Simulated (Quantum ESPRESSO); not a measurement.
# Tuning the work function of Al(100), part 3 of 8

Wanted: work-function changes of Al(100) along a row of adsorbates.

Quantum ESPRESSO 7.5; plane-wave DFT, PBE, GBRV ultrasoft pseudopotentials.

So far. Step 3 (Self-consistent run, clean face): Inside the slab this potential holds the local part of the pseudopotentials, which can be repulsive at the nuclei; only its value in the vacuum has a meaning of its own. Step 4 (Projections on atomic orbitals, clean face): The atomic orbitals miss 1.5 % of the occupied states; for empty states the projections can miss much more.

### 5. Relaxation with pw.x, O overlayer

System of this step: Al(100), 5 layers, one monolayer of O on hollow sites. The cell holds 6 atoms: 5 Al and 1 O. Cell: a = 2.864 Å, b = 2.864 Å, c = 27.100 Å, α = 90.0°, β = 90.0°, γ = 90.0°. It derives from Al. Vacuum lies along c.

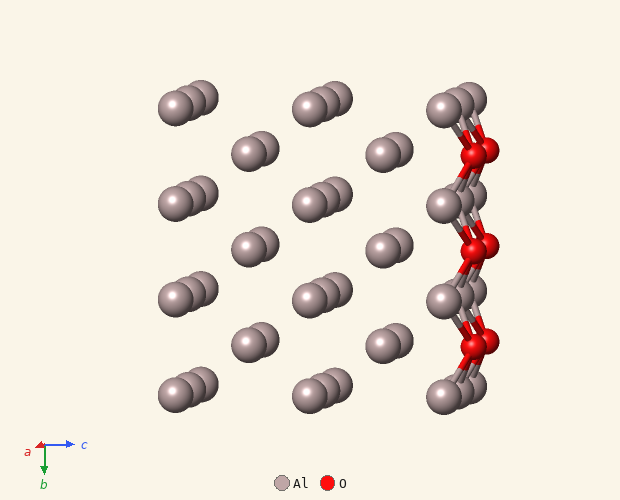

The cell of this step (aluminium light grey, oxygen red). 2×3×1 cells are drawn. Some periodic images of atoms are drawn too.

O.relax.in

```
&control
  prefix = 'O.relax'
  outdir = './out'
  pseudo_dir = './pseudo'
  nstep = 40
  forc_conv_thr = 0.001
  calculation = 'relax'
/
&system
  ibrav = 0
  nat = 6
  ntyp = 2
  ecutwfc = 40
  ecutrho = 200
  occupations = 'smearing'
  smearing = 'mv'
  degauss = 0.02
/
&electrons
  conv_thr = 1e-07
  mixing_beta = 0.4
  electron_maxstep = 120
  mixing_mode = 'local-TF'
/
&ions
/
ATOMIC_SPECIES
  Al  26.9815  al_pbe_v1.uspp.F.UPF
  O   15.9990  o_pbe_v1.2.uspp.F.UPF
CELL_PARAMETERS angstrom
  2.86378246380552 0.00000000000000 0.00000000000000
  0.00000000000000 2.86378246380552 0.00000000000000
  0.00000000000000 0.00000000000000 27.10000000000000
ATOMIC_POSITIONS crystal
  Al  0.000000000000 0.000000000000 0.306273062731 0 0 0
  Al  0.500000000000 0.500000000000 0.380996309963 0 0 0
  Al  0.000000000000 0.000000000000 0.455719557196 0 0 0
  Al  0.500000000000 0.500000000000 0.530442804428
  Al  0.000000000000 0.000000000000 0.605166051661
  O   0.500000000000 0.500000000000 0.631258552811
K_POINTS automatic
  8 8 1 0 0 0
```

Run with:

```sh
$ OMP_NUM_THREADS=1 mpirun -n 4 pw.x -nk 4 -in O.relax.in > O.relax.out
```

The program printed:

```text
[banner, memory and clock lines left out]
Program PWSCF v.7.5 starts
[...]
Message from routine setup:
[...]
number of electrons       =        21.00
     number of Kohn-Sham states=           15
     kinetic-energy cutoff     =      40.0000  Ry
     charge density cutoff     =     200.0000  Ry
[...]
number of k points=    15  Marzari-Vanderbilt smearing, width (Ry)=  0.0200
[...]
Dense  grid:    71623 G-vectors     FFT dimensions: (  25,  25, 240)
[...]
negative rho (up, down):  2.390E-04 0.000E+00
     Starting wfcs are   24 randomized atomic wfcs
[...]
negative rho (up, down):  1.046E-06 0.000E+00
[...]
estimated scf accuracy    <       0.76070612 Ry
[...]
negative rho (up, down):  5.286E-08 0.000E+00
[...]
estimated scf accuracy    <       0.22539556 Ry
[...]
estimated scf accuracy    <       0.05944004 Ry
[...]
negative rho (up, down):  5.049E-05 0.000E+00
[...]
estimated scf accuracy    <       0.01931393 Ry
[...]
negative rho (up, down):  3.696E-05 0.000E+00
[...]
estimated scf accuracy    <       0.00864402 Ry
[...]
negative rho (up, down):  1.528E-05 0.000E+00
[...]
estimated scf accuracy    <       0.00776107 Ry
[...]
negative rho (up, down):  1.887E-05 0.000E+00
[...]
estimated scf accuracy    <       0.00235973 Ry
[...]
negative rho (up, down):  1.758E-03 0.000E+00
[...]
estimated scf accuracy    <       0.00195245 Ry
[...]
negative rho (up, down):  4.770E-03 0.000E+00
[...]
estimated scf accuracy    <       0.00090621 Ry
[...]
negative rho (up, down):  2.904E-03 0.000E+00
[...]
estimated scf accuracy    <       0.00096604 Ry
[...]
negative rho (up, down):  4.701E-03 0.000E+00
[...]
estimated scf accuracy    <       0.00041278 Ry
[...]
negative rho (up, down):  3.094E-03 0.000E+00
[...]
estimated scf accuracy    <       0.00017077 Ry
[...]
negative rho (up, down):  1.718E-03 0.000E+00
[...]
estimated scf accuracy    <       0.00005362 Ry
[...]
negative rho (up, down):  3.046E-04 0.000E+00
[...]
estimated scf accuracy    <       0.00003741 Ry
[...]
negative rho (up, down):  3.587E-04 0.000E+00
[...]
estimated scf accuracy    <       0.00000100 Ry
[...]
negative rho (up, down):  3.560E-04 0.000E+00
[...]
estimated scf accuracy    <       0.00000237 Ry
[...]
negative rho (up, down):  3.305E-04 0.000E+00
[...]
estimated scf accuracy    <       0.00000029 Ry
[...]
negative rho (up, down):  3.280E-04 0.000E+00
[...]
estimated scf accuracy    <       0.00000072 Ry
[...]
negative rho (up, down):  3.227E-04 0.000E+00
[...]
the Fermi energy is     0.5677 ev
!    total energy              =     -65.87084916 Ry
     estimated scf accuracy    <       0.00000004 Ry
     smearing contrib. (-TS)   =      -0.00079108 Ry
     internal energy E=F+TS    =     -65.87005808 Ry
[...]
one-electron contribution =    -567.68937821 Ry
     hartree contribution      =     289.78427909 Ry
     xc contribution           =     -28.59716059 Ry
     ewald contribution        =     240.63220162 Ry
     convergence has been achieved in  19 iterations
     negative rho (up, down):  3.227E-04 0.000E+00
[...]
Total force =     0.065167     Total SCF correction =     0.000069
[...]
negative rho (up, down):  3.069E-04 0.000E+00
[...]
negative rho (up, down):  2.621E-04 0.000E+00
[...]
estimated scf accuracy    <       0.00399382 Ry
[...]
negative rho (up, down):  2.100E-04 0.000E+00
[...]
estimated scf accuracy    <       0.00250863 Ry
[...]
negative rho (up, down):  1.466E-04 0.000E+00
[...]
estimated scf accuracy    <       0.00030198 Ry
[...]
negative rho (up, down):  1.265E-04 0.000E+00
[...]
estimated scf accuracy    <       0.00003691 Ry
[...]
negative rho (up, down):  1.084E-04 0.000E+00
[...]
estimated scf accuracy    <       0.00001303 Ry
[...]
negative rho (up, down):  1.108E-04 0.000E+00
[...]
estimated scf accuracy    <       0.00000493 Ry
[...]
negative rho (up, down):  1.480E-04 0.000E+00
[...]
estimated scf accuracy    <       0.00000255 Ry
[...]
negative rho (up, down):  2.257E-04 0.000E+00
[...]
estimated scf accuracy    <       0.00000195 Ry
[...]
negative rho (up, down):  2.725E-04 0.000E+00
[...]
estimated scf accuracy    <       0.00000033 Ry
[...]
negative rho (up, down):  3.234E-04 0.000E+00
[...]
estimated scf accuracy    <       0.00000016 Ry
[...]
negative rho (up, down):  3.223E-04 0.000E+00
[...]
the Fermi energy is     0.6930 ev
!    total energy              =     -65.87433353 Ry
     estimated scf accuracy    <       0.00000003 Ry
     smearing contrib. (-TS)   =      -0.00081850 Ry
     internal energy E=F+TS    =     -65.87351502 Ry
[...]
one-electron contribution =    -568.50705267 Ry
     hartree contribution      =     290.21739382 Ry
     xc contribution           =     -28.60556330 Ry
     ewald contribution        =     241.02170713 Ry
     convergence has been achieved in  11 iterations
     negative rho (up, down):  3.223E-04 0.000E+00
[...]
Total force =     0.042247     Total SCF correction =     0.000041
[...]
negative rho (up, down):  3.136E-04 0.000E+00
[...]
negative rho (up, down):  2.622E-04 0.000E+00
[...]
estimated scf accuracy    <       0.00369624 Ry
[...]
negative rho (up, down):  2.097E-04 0.000E+00
[...]
estimated scf accuracy    <       0.00229271 Ry
[...]
negative rho (up, down):  1.531E-04 0.000E+00
[...]
estimated scf accuracy    <       0.00024292 Ry
[...]
negative rho (up, down):  1.281E-04 0.000E+00
[...]
estimated scf accuracy    <       0.00003342 Ry
[...]
negative rho (up, down):  1.109E-04 0.000E+00
[...]
estimated scf accuracy    <       0.00001039 Ry
[...]
negative rho (up, down):  1.205E-04 0.000E+00
[...]
estimated scf accuracy    <       0.00000354 Ry
[...]
negative rho (up, down):  1.701E-04 0.000E+00
[...]
estimated scf accuracy    <       0.00000236 Ry
[...]
negative rho (up, down):  2.459E-04 0.000E+00
[...]
estimated scf accuracy    <       0.00000104 Ry
[...]
negative rho (up, down):  2.788E-04 0.000E+00
[...]
estimated scf accuracy    <       0.00000026 Ry
[...]
negative rho (up, down):  3.167E-04 0.000E+00
[...]
estimated scf accuracy    <       0.00000011 Ry
[...]
negative rho (up, down):  3.178E-04 0.000E+00
[...]
the Fermi energy is     0.8109 ev
[...]
hartree contribution      =     288.07683515 Ry
     xc contribution           =     -28.60370230 Ry
     ewald contribution        =     238.79804309 Ry
     convergence has been achieved in  12 iterations
     negative rho (up, down):  3.012E-04 0.000E+00
[...]
Total force =     0.008137     Total SCF correction =     0.000014
[...]
negative rho (up, down):  2.867E-04 0.000E+00
[...]
negative rho (up, down):  2.932E-04 0.000E+00
[...]
estimated scf accuracy    <       0.00035618 Ry
[...]
negative rho (up, down):  4.166E-04 0.000E+00
[...]
estimated scf accuracy    <       0.00023034 Ry
[...]
negative rho (up, down):  3.805E-04 0.000E+00
[...]
estimated scf accuracy    <       0.00005691 Ry
[...]
negative rho (up, down):  4.151E-04 0.000E+00
[...]
estimated scf accuracy    <       0.00002178 Ry
[...]
negative rho (up, down):  4.078E-04 0.000E+00
[...]
estimated scf accuracy    <       0.00000375 Ry
[...]
negative rho (up, down):  3.863E-04 0.000E+00
[...]
estimated scf accuracy    <       0.00000068 Ry
[...]
negative rho (up, down):  3.596E-04 0.000E+00
[...]
estimated scf accuracy    <       0.00000025 Ry
[...]
negative rho (up, down):  3.242E-04 0.000E+00
[...]
estimated scf accuracy    <       0.00000007 Ry
[...]
negative rho (up, down):  3.170E-04 0.000E+00
[...]
estimated scf accuracy    <       0.00000006 Ry
[...]
negative rho (up, down):  3.010E-04 0.000E+00
[...]
estimated scf accuracy    <       0.00000001 Ry
[...]
negative rho (up, down):  2.977E-04 0.000E+00
[...]
the Fermi energy is     0.8812 ev
!    total energy              =     -65.87841978 Ry
     estimated scf accuracy    <          2.7E-09 Ry
     smearing contrib. (-TS)   =      -0.00050352 Ry
     internal energy E=F+TS    =     -65.87791627 Ry
[...]
one-electron contribution =    -561.11170525 Ry
     hartree contribution      =     286.55431496 Ry
     xc contribution           =     -28.59529969 Ry
     ewald contribution        =     237.27477372 Ry
     convergence has been achieved in  11 iterations
     negative rho (up, down):  2.977E-04 0.000E+00
[...]
Total force =     0.008939     Total SCF correction =     0.000098
[...]
negative rho (up, down):  2.899E-04 0.000E+00
[...]
negative rho (up, down):  2.938E-04 0.000E+00
[...]
estimated scf accuracy    <       0.00012004 Ry
[...]
negative rho (up, down):  3.241E-04 0.000E+00
[...]
estimated scf accuracy    <       0.00007879 Ry
[...]
negative rho (up, down):  3.242E-04 0.000E+00
[...]
estimated scf accuracy    <       0.00002551 Ry
[...]
negative rho (up, down):  3.411E-04 0.000E+00
[...]
estimated scf accuracy    <       0.00001005 Ry
[...]
negative rho (up, down):  3.450E-04 0.000E+00
[...]
estimated scf accuracy    <       0.00000165 Ry
[...]
negative rho (up, down):  3.394E-04 0.000E+00
[...]
estimated scf accuracy    <       0.00000017 Ry
[...]
negative rho (up, down):  3.227E-04 0.000E+00
[...]
estimated scf accuracy    <       0.00000006 Ry
[...]
negative rho (up, down):  3.131E-04 0.000E+00
[...]
estimated scf accuracy    <       0.00000002 Ry
[...]
negative rho (up, down):  3.032E-04 0.000E+00
[...]
estimated scf accuracy    <          9.6E-09 Ry
[...]
negative rho (up, down):  2.991E-04 0.000E+00
[...]
estimated scf accuracy    <          9.9E-09 Ry
[...]
negative rho (up, down):  2.969E-04 0.000E+00
[...]
the Fermi energy is     0.8660 ev
!    total energy              =     -65.87854591 Ry
     estimated scf accuracy    <          5.0E-10 Ry
     smearing contrib. (-TS)   =      -0.00041837 Ry
     internal energy E=F+TS    =     -65.87812754 Ry
[...]
one-electron contribution =    -559.22851983 Ry
     hartree contribution      =     285.61107815 Ry
     xc contribution           =     -28.58994709 Ry
     ewald contribution        =     236.32926123 Ry
     convergence has been achieved in  11 iterations
     negative rho (up, down):  2.969E-04 0.000E+00
[...]
Total force =     0.009835     Total SCF correction =     0.000008
[...]
negative rho (up, down):  2.891E-04 0.000E+00
[...]
negative rho (up, down):  2.887E-04 0.000E+00
[...]
estimated scf accuracy    <       0.00016042 Ry
[...]
negative rho (up, down):  3.048E-04 0.000E+00
[...]
estimated scf accuracy    <       0.00009129 Ry
[...]
negative rho (up, down):  3.134E-04 0.000E+00
[...]
estimated scf accuracy    <       0.00002988 Ry
[...]
negative rho (up, down):  3.280E-04 0.000E+00
[...]
estimated scf accuracy    <       0.00000932 Ry
[...]
negative rho (up, down):  3.420E-04 0.000E+00
[...]
estimated scf accuracy    <       0.00000200 Ry
[...]
negative rho (up, down):  3.346E-04 0.000E+00
[...]
estimated scf accuracy    <       0.00000018 Ry
[...]
negative rho (up, down):  3.228E-04 0.000E+00
[...]
estimated scf accuracy    <       0.00000009 Ry
[...]
negative rho (up, down):  3.148E-04 0.000E+00
[...]
estimated scf accuracy    <       0.00000003 Ry
[...]
negative rho (up, down):  3.048E-04 0.000E+00
[...]
estimated scf accuracy    <       0.00000001 Ry
[...]
negative rho (up, down):  2.977E-04 0.000E+00
[...]
estimated scf accuracy    <          7.5E-09 Ry
[...]
negative rho (up, down):  2.962E-04 0.000E+00
[...]
the Fermi energy is     0.8531 ev
!    total energy              =     -65.87872088 Ry
     estimated scf accuracy    <          5.9E-10 Ry
     smearing contrib. (-TS)   =      -0.00030881 Ry
     internal energy E=F+TS    =     -65.87841207 Ry
[...]
one-electron contribution =    -557.15802770 Ry
     hartree contribution      =     284.57489911 Ry
     xc contribution           =     -28.58401330 Ry
     ewald contribution        =     235.28872981 Ry
     convergence has been achieved in  11 iterations
     negative rho (up, down):  2.962E-04 0.000E+00
[...]
Total force =     0.010334     Total SCF correction =     0.000020
[...]
negative rho (up, down):  2.874E-04 0.000E+00
[...]
negative rho (up, down):  2.827E-04 0.000E+00
[...]
estimated scf accuracy    <       0.00049329 Ry
[...]
negative rho (up, down):  3.045E-04 0.000E+00
[...]
estimated scf accuracy    <       0.00020613 Ry
[...]
negative rho (up, down):  3.122E-04 0.000E+00
[...]
estimated scf accuracy    <       0.00004559 Ry
[...]
negative rho (up, down):  3.119E-04 0.000E+00
[...]
estimated scf accuracy    <       0.00000629 Ry
[...]
negative rho (up, down):  3.243E-04 0.000E+00
[...]
estimated scf accuracy    <       0.00000347 Ry
[...]
negative rho (up, down):  3.278E-04 0.000E+00
[...]
estimated scf accuracy    <       0.00000061 Ry
[...]
negative rho (up, down):  3.207E-04 0.000E+00
[...]
estimated scf accuracy    <       0.00000014 Ry
[...]
negative rho (up, down):  3.169E-04 0.000E+00
[...]
estimated scf accuracy    <       0.00000002 Ry
[...]
negative rho (up, down):  3.094E-04 0.000E+00
[...]
estimated scf accuracy    <       0.00000002 Ry
[...]
negative rho (up, down):  2.992E-04 0.000E+00
[...]
estimated scf accuracy    <          4.2E-09 Ry
[...]
negative rho (up, down):  2.954E-04 0.000E+00
[...]
the Fermi energy is     0.8406 ev
!    total energy              =     -65.87901414 Ry
     estimated scf accuracy    <          6.3E-10 Ry
     smearing contrib. (-TS)   =      -0.00012561 Ry
     internal energy E=F+TS    =     -65.87888853 Ry
[...]
one-electron contribution =    -554.04021455 Ry
     hartree contribution      =     283.01661932 Ry
     xc contribution           =     -28.57515288 Ry
     ewald contribution        =     233.71985959 Ry
     convergence has been achieved in  11 iterations
     negative rho (up, down):  2.954E-04 0.000E+00
[...]
Total force =     0.010047     Total SCF correction =     0.000012
[...]
```

Elapsed: 3.2 min, on 4 MPI ranks of Arm Neoverse V1, shared host; peak memory 0.49 GiB; 13 min of CPU time.

Relaxation path:

```
step  energy less that of the first step (eV)  largest force (eV/Å)
   1                                   0.0000                1.3982
   2                                  -0.0474                0.9430
   3                                  -0.0768                0.5053
   4                                  -0.0881                0.2417
   5                                  -0.0901                0.2674
   6                                  -0.0927                0.2630
   7                                  -0.0962                0.2287
   8                                  -0.0999                0.1610
   9                                  -0.1030                0.2195
  10                                  -0.1047                0.2444
  11                                  -0.1071                0.2451
  12                                  -0.1111                0.2116
  13                                  -0.1160                0.1314
  14                                  -0.1174                0.0788
  15                                  -0.1179                0.0158
```

The atoms that moved most (Å):

```
atom     dx     dy     dz  length
 Al5  0.000  0.000  0.281   0.281
  O6  0.000  0.000  0.156   0.156
 Al4  0.000  0.000  0.034   0.034
```

The relaxed structure:

```cif
data_structure
_symmetry_space_group_name_H-M 'P 1'
_symmetry_Int_Tables_number 1
_cell_length_a 2.8638
_cell_length_b 2.8638
_cell_length_c 27.1000
_cell_angle_alpha 90.000
_cell_angle_beta 90.000
_cell_angle_gamma 90.000
_cell_volume 222.25
loop_
_atom_site_label
_atom_site_type_symbol
_atom_site_fract_x
_atom_site_fract_y
_atom_site_fract_z
_atom_site_occupancy
Al1 Al 0.00000 0.00000 0.30627 1
Al2 Al 0.50000 0.50000 0.38100 1
Al3 Al 0.00000 0.00000 0.45572 1
Al4 Al 0.50000 0.50000 0.53169 1
Al5 Al 0.00000 0.00000 0.61553 1
O6 O 0.50000 0.50000 0.63703 1
```

The relaxation lowers the energy by 20 meV an atom. On the free atoms the largest force ends at 0.016 eV/Å.

Read from the output:

* free energy: -896.3365 eV
* Fermi energy: 0.8672 eV

[end of part 3 of 8]

[Logs are printed without paths, hosts, clocks, repeated set-up lines and the standing remarks that a program may print on its own settings, such as how far it seeks lower states.]

[Hosts, paths, dates, database ids (printed as entryN), source tags and the programs' standing remarks are cut or masked in the printed files.]

[Maps of the electrostatic potential energy from the unnamed code leave out the sawtooth potential of an applied field or a dipole correction, so their vacuum need not be flat; planar profiles and work functions include it.]
